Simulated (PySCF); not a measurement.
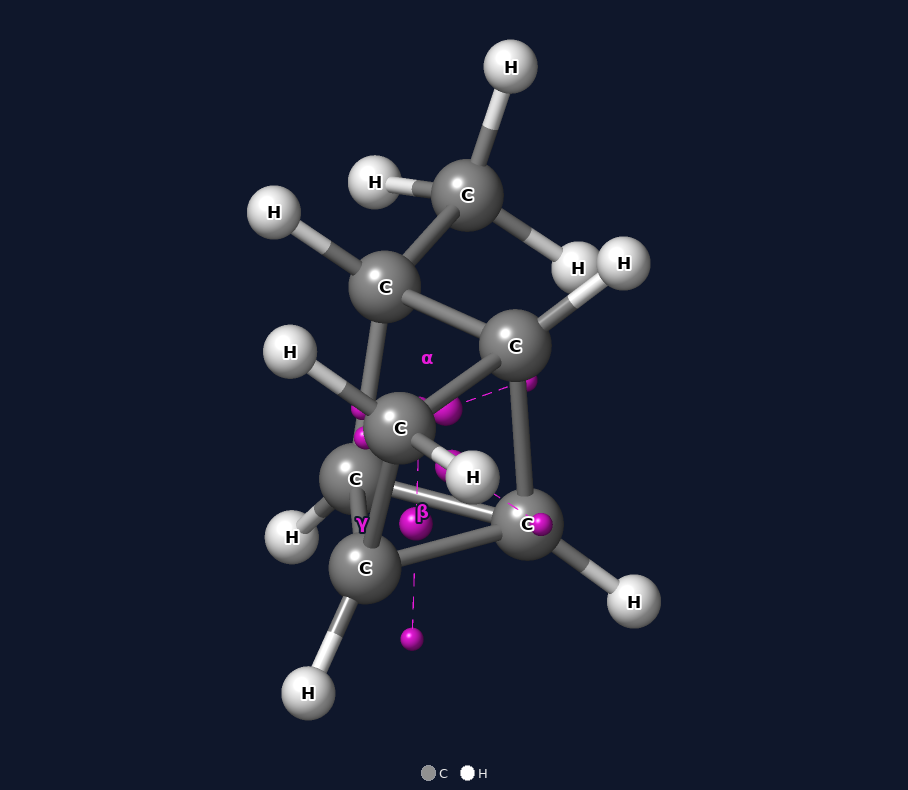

The small points mark where nucleus-independent chemical shifts (NICS) were computed: at the centre of each lettered ring and 1 Å above and below it. Computed geometry: GFN2-xTB optimisation. No frequency run is at hand to confirm it as a minimum. Method: GIAO PBE0/pcSseg-1 NMR shielding, non-relativistic, gas phase (PySCF 2.14.0).

Give NICS(0), NICS(1) and the out-of-plane component NICS(1)zz for each ring (means of the two sides).

```json
{"ring": "α", "members": "C4", "NICS(0)": "−8.4", "NICS(1)": "−5.4", "NICS(1)zz": "−2.7"}
{"ring": "β", "members": "C4", "NICS(0)": "−7.0", "NICS(1)": "−5.2", "NICS(1)zz": "−2.1"}
{"ring": "γ", "members": "C3", "NICS(0)": "−39.3", "NICS(1)": "−8.9", "NICS(1)zz": "−28.4"}
```

Values in ppm.

The PBE0/pcSseg-1 NMR shielding run behind this (17 atoms in its input) took 97 s of wall time on one thread (processor not recorded).
